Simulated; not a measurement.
# triplet C6H7N at 6 levels

We compute a comparison of 6 runs (UHF/STO-3G, UHF/3-21G, U-revPBE/6-31G*, U-wB97M-V/6-31G*, UB2PLYP/6-31G*, UBHLYP/6-31G*) of triplet C6H7N. 

The results are computed with an electronic-structure code.

48 further runs of the same task are left out: 48 set aside as unsound or not needed. Runs told in other sessions of the task aren't counted.

## 1. The structure to begin with

The species is C6H7N (14 atoms), meant as a triplet with charge 0. As SMILES of the parent species, `Cc1ccncc1`. The coordinates come from a PBE0-D4/def2-TZVP relaxation. That shape belongs to the parent species and isn't relaxed for this state.

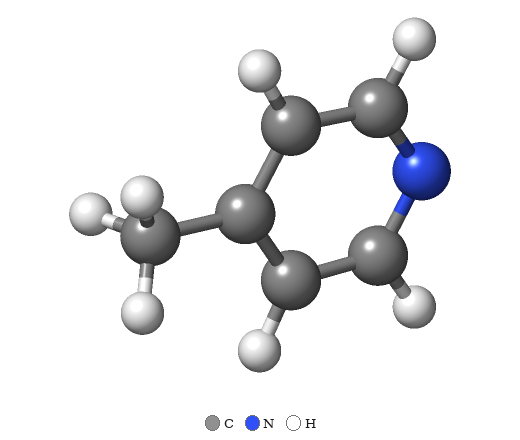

The structure, seen from a chosen angle (carbon grey, nitrogen blue, hydrogen white).

## 2. The energy at UHF/STO-3G (run 1)

File run.yaml:

```yaml
crystal:
  periodic: [false, false, false]
  atoms:
    - {symbol: C, position_ang: [0.541870, -1.232740, 1.488780]}
    - {symbol: C, position_ang: [0.150090, -0.318230, 0.372420]}
    - {symbol: C, position_ang: [-0.655680, -0.749850, -0.674620]}
    - {symbol: C, position_ang: [-1.013820, 0.143300, -1.671650]}
    - {symbol: N, position_ang: [-0.630010, 1.414730, -1.698780]}
    - {symbol: C, position_ang: [0.142690, 1.825770, -0.699580]}
    - {symbol: C, position_ang: [0.554800, 1.011070, 0.342840]}
    - {symbol: H, position_ang: [0.605970, -2.268320, 1.150840]}
    - {symbol: H, position_ang: [-0.200610, -1.195020, 2.291820]}
    - {symbol: H, position_ang: [1.503460, -0.947210, 1.918320]}
    - {symbol: H, position_ang: [-1.001930, -1.776910, -0.717720]}
    - {symbol: H, position_ang: [-1.642380, -0.185140, -2.495360]}
    - {symbol: H, position_ang: [0.455190, 2.866310, -0.732270]}
    - {symbol: H, position_ang: [1.190340, 1.412240, 1.124970]}
basis:
  gaussian:
    orbitals: STO-3G
magnetization:
  spin_polarized: true
  initial_magnetization: 2
hamiltonian:
  xc: hf
accuracy: high
output: {orbitals: {seedname: orbitals}}
```

Started as:

```bash
$ dft run run.yaml --threads 1 --pin off --max-ram 3480MiB --events-out events.jsonl --progress --plain --runs-dir runs
```

The program printed:

```text
Warning: RAYON_NUM_THREADS=1 ignored (pool sized by the plan → 1); use --threads N
Functional definition: HF
  name "HF"
  exchange = exact_x
  correlation = 0
947 factors; integrals over basis functions are off by at most 2.0e-9 eV
mean field evaluation 1: about -7670.4733 eV, gradient 2.0e1 eV
mean field evaluation 2: about -7670.8538 eV, gradient 2.0e1 eV
mean field evaluation 4: about -7673.5083 eV, gradient 1.8e0 eV
mean field evaluation 8: about -7673.5491 eV, gradient 1.1e-1 eV
mean field evaluation 16: about -7676.1067 eV, gradient 7.1e-1 eV
mean field evaluation 32: about -7675.6624 eV, gradient 8.2e-8 eV
mean field evaluation 64: about -7675.8101 eV, gradient 3.2e0 eV
mean field evaluation 96: about -7676.0919 eV, gradient 1.2e0 eV
mean field evaluation 128: about -7670.4219 eV, gradient 1.7e1 eV
mean field evaluation 160: about -7676.1170 eV, gradient 9.6e-4 eV
mean field -7676.35181605 eV, -282.1007260216 hartree, gradient 5.0e-8 eV, S^2 2.564746; 5 other end points of the search recorded, 0 dependent functions left out
reference -7676.35181605 eV, -282.1007260216 hartree; 26, 24 occupied and 16, 18 virtual orbitals, 947 factors
Total energy: -7676.35181605 eV, -282.1007260216 hartree
```

It took 7.8 s on 1 thread of Arm Neoverse V1, shared host; peak memory 0.13 GiB.

## 3. A single-point energy at UHF/3-21G (run 2)

File in.yaml:

```yaml
crystal:
  periodic: [false, false, false]
  atoms:
    - symbol: C
      position_ang: [0.541870, -1.232740, 1.488780]
    - symbol: C
      position_ang: [0.150090, -0.318230, 0.372420]
    - symbol: C
      position_ang: [-0.655680, -0.749850, -0.674620]
    - symbol: C
      position_ang: [-1.013820, 0.143300, -1.671650]
    - symbol: N
      position_ang: [-0.630010, 1.414730, -1.698780]
    - symbol: C
      position_ang: [0.142690, 1.825770, -0.699580]
    - symbol: C
      position_ang: [0.554800, 1.011070, 0.342840]
    - symbol: H
      position_ang: [0.605970, -2.268320, 1.150840]
    - symbol: H
      position_ang: [-0.200610, -1.195020, 2.291820]
    - symbol: H
      position_ang: [1.503460, -0.947210, 1.918320]
    - symbol: H
      position_ang: [-1.001930, -1.776910, -0.717720]
    - symbol: H
      position_ang: [-1.642380, -0.185140, -2.495360]
    - symbol: H
      position_ang: [0.455190, 2.866310, -0.732270]
    - symbol: H
      position_ang: [1.190340, 1.412240, 1.124970]
basis:
  gaussian:
    orbitals: 3-21G.json
magnetization:
  spin_polarized: true
  initial_magnetization: 2
hamiltonian:
  xc: hf
accuracy: high
output:
  orbitals: {seedname: orbitals}
```

The basis set 3-21G is read from a file made from the Basis Set Exchange's data (not shown).

Started as:

```bash
$ dft run in.yaml --threads 1 --pin off --max-ram 3480MiB --events-out events.jsonl --progress --plain --runs-dir runs
```

The program printed (excerpt; [...] marks lines left out):

```text
Warning: RAYON_NUM_THREADS=1 ignored (pool sized by the plan → 1); use --threads N
Functional definition: HF
  name "HF"
[...]
1952 factors; integrals over basis functions are off by at most 6.5e-9 eV
[...]
mean field -7728.10584858 eV, -284.0026516370 hartree, gradient 3.5e-8 eV, S^2 2.355304; 5 other end points of the search recorded, 0 dependent functions left out
reference -7728.10584858 eV, -284.0026516370 hartree; 26, 24 occupied and 51, 53 virtual orbitals, 1952 factors
Total energy: -7728.10584858 eV, -284.0026516370 hartree
```

Run time: 16 s. Hardware: 1 thread of Arm Neoverse V1, shared host; peak memory 0.4 GiB.

Run 3 isn't shown in full; the table further down has it.

## 4. The energy at U-wB97M-V/6-31G(d) (spherical functions) (run 4)

File input.yaml:

```yaml
crystal:
  periodic: [false, false, false]
  atoms:
    - symbol: C
      position_ang: [0.541870, -1.232740, 1.488780]
    - symbol: C
      position_ang: [0.150090, -0.318230, 0.372420]
    - symbol: C
      position_ang: [-0.655680, -0.749850, -0.674620]
    - symbol: C
      position_ang: [-1.013820, 0.143300, -1.671650]
    - symbol: "N"
      position_ang: [-0.630010, 1.414730, -1.698780]
    - symbol: C
      position_ang: [0.142690, 1.825770, -0.699580]
    - symbol: C
      position_ang: [0.554800, 1.011070, 0.342840]
    - symbol: H
      position_ang: [0.605970, -2.268320, 1.150840]
    - symbol: H
      position_ang: [-0.200610, -1.195020, 2.291820]
    - symbol: H
      position_ang: [1.503460, -0.947210, 1.918320]
    - symbol: H
      position_ang: [-1.001930, -1.776910, -0.717720]
    - symbol: H
      position_ang: [-1.642380, -0.185140, -2.495360]
    - symbol: H
      position_ang: [0.455190, 2.866310, -0.732270]
    - symbol: H
      position_ang: [1.190340, 1.412240, 1.124970]
basis:
  gaussian:
    orbitals: 6-31G_st_-spherical.json
magnetization:
  spin_polarized: true
  initial_magnetization: 2
hamiltonian:
  xc: {name: wB97M-V}
accuracy: high
output: {orbitals: {seedname: orbitals}}
```

The basis set 6-31G* is read from a file made from the Basis Set Exchange's data (not shown).

Started as:

```bash
$ dft run input.yaml --threads 1 --pin off --max-ram 3480MiB --events-out events.jsonl --progress --plain --runs-dir runs
```

The program printed (excerpt; [...] marks lines left out):

```text
Warning: RAYON_NUM_THREADS=1 ignored (pool sized by the plan → 1); use --threads N
Functional definition: wB97M-V
  name "wB97M-V"
[...]
  gx(w, u) = 1 - cx + cx01*u + cx10*w
  gss(w, u) = css00 + css04*u^4 + css10*w + css20*w^2 + css43*w^4*u^3
  gos(w, u) = cos00 + cos10*w + (cos20 + cos21*u)*w^2 + (cos60 + cos61*u)*w^6
[...]
      + integral(e_c_pw_mod_opposite_spin*gos(b97_w_opposite, b97_u_opposite)) + vv10(b, c)
2824 factors; integrals over basis functions are off by at most 3.2e-9 eV
427 factors; integrals over basis functions are off by at most 2.1e-9 eV
[...]
mean field -7817.80120700 eV, -287.2988952613 hartree, gradient 2.8e-8 eV, S^2 2.053286; 12 other end points of the search recorded, 0 dependent functions left out
reference -7817.80121059 eV, -287.2988953931 hartree; 26, 24 occupied and 86, 88 virtual orbitals, 2824 factors
Total energy: -7817.80121059 eV, -287.2988953931 hartree
```

Run time: 12 min. Hardware: 1 thread of Arm Neoverse V1, shared host; peak memory 1.5 GiB.

Run 5 isn't shown in full; the table further down has it.

## 5. A single-point energy at UBHLYP/6-31G(d) (spherical functions) (run 6)

File molecule.yaml:

```yaml
basis:
  gaussian:
    orbitals: 6-31G_st_-spherical.json
crystal:
  periodic: [false, false, false]
  atoms:
    - {symbol: C, position_ang: [0.541870, -1.232740, 1.488780]}
    - {symbol: C, position_ang: [0.150090, -0.318230, 0.372420]}
    - {symbol: C, position_ang: [-0.655680, -0.749850, -0.674620]}
    - {symbol: C, position_ang: [-1.013820, 0.143300, -1.671650]}
    - {symbol: "N", position_ang: [-0.630010, 1.414730, -1.698780]}
    - {symbol: C, position_ang: [0.142690, 1.825770, -0.699580]}
    - {symbol: C, position_ang: [0.554800, 1.011070, 0.342840]}
    - {symbol: H, position_ang: [0.605970, -2.268320, 1.150840]}
    - {symbol: H, position_ang: [-0.200610, -1.195020, 2.291820]}
    - {symbol: H, position_ang: [1.503460, -0.947210, 1.918320]}
    - {symbol: H, position_ang: [-1.001930, -1.776910, -0.717720]}
    - {symbol: H, position_ang: [-1.642380, -0.185140, -2.495360]}
    - {symbol: H, position_ang: [0.455190, 2.866310, -0.732270]}
    - {symbol: H, position_ang: [1.190340, 1.412240, 1.124970]}
total_charge: 0
magnetization:
  spin_polarized: true
  initial_magnetization: 2
hamiltonian:
  xc: {name: BHLYP}
accuracy: high
output: {orbitals: {seedname: orbitals}}
```

The basis set 6-31G* is read from a file made from the Basis Set Exchange's data (not shown).

Started as:

```bash
$ dft run molecule.yaml --threads 1 --pin off --max-ram 3480MiB --events-out events.jsonl --progress --plain --runs-dir runs
```

The program printed:

```text
Warning: RAYON_NUM_THREADS=1 ignored (pool sized by the plan → 1); use --threads N
Functional definition: BHLYP
  name "BHLYP"
  parameter a = 0.5
  exchange = (1 - a)*b88_x + a*exact_x
  correlation = lyp_c
2824 factors; integrals over basis functions are off by at most 3.2e-9 eV
mean field evaluation 1: about -7811.2117 eV, gradient 3.2e1 eV
mean field evaluation 2: about -7812.8371 eV, gradient 2.7e1 eV
mean field evaluation 4: about -7816.1875 eV, gradient 1.9e0 eV
mean field evaluation 8: about -7816.1971 eV, gradient 5.1e-2 eV
mean field evaluation 16: about -7816.5922 eV, gradient 1.8e0 eV
mean field evaluation 32: about -7816.5871 eV, gradient 2.4e0 eV
mean field -7816.72236675 eV, -287.2592486135 hartree, gradient 2.5e-8 eV, S^2 2.107731; 8 other end points of the search recorded, 0 dependent functions left out
reference -7816.72239262 eV, -287.2592495642 hartree; 26, 24 occupied and 86, 88 virtual orbitals, 2824 factors
Total energy: -7816.72239262 eV, -287.2592495642 hartree
```

Run time: 73 s. Hardware: 1 thread of Arm Neoverse V1, shared host; peak memory 0.67 GiB.

## 6. Overview of the runs

```tsv
run	level	frozen core orbitals	energy (Eh)	HOMO energy (eV)	LUMO energy (eV)	⟨S²⟩	wall time
1	UHF/STO-3G	–	-282.100726	-4.31	4.94	2.565	7.8 s
2	UHF/3-21G	–	-284.002652	-5.81	1.61	2.355	16 s
3	U-revPBE/6-31G* (spherical functions)	–	-287.356552	-1.56	–	2.009	70 s
4	U-wB97M-V/6-31G* (spherical functions)	–	-287.298895	-4.61	-2.42	2.053	12 min
5	UB2PLYP/6-31G* (spherical functions)	7	-287.091629	-3.94	-3.05	2.126	51 s
6	UBHLYP/6-31G* (spherical functions)	–	-287.259250	-3.70	-3.16	2.108	73 s
```

## 7. Outcome

```
                                 quantity          value
                      run 6: total energy  -287.25925 Eh
run 6: HOMO energy (highest over α and β)       -3.70 eV
 run 6: LUMO energy (lowest over α and β)       -3.16 eV
                              run 6: ⟨S²⟩          2.108
```

What this shows: Totals of different functionals can't be ranked against each other. In run 1 the basis is minimal, so the values are rough. Spin contamination of the reference: run 1 ⟨S²⟩ = 2.56, run 2 ⟨S²⟩ = 2.36, run 5 ⟨S²⟩ = 2.13, run 6 ⟨S²⟩ = 2.11. All runs together took 15 min, the longest 12 min.
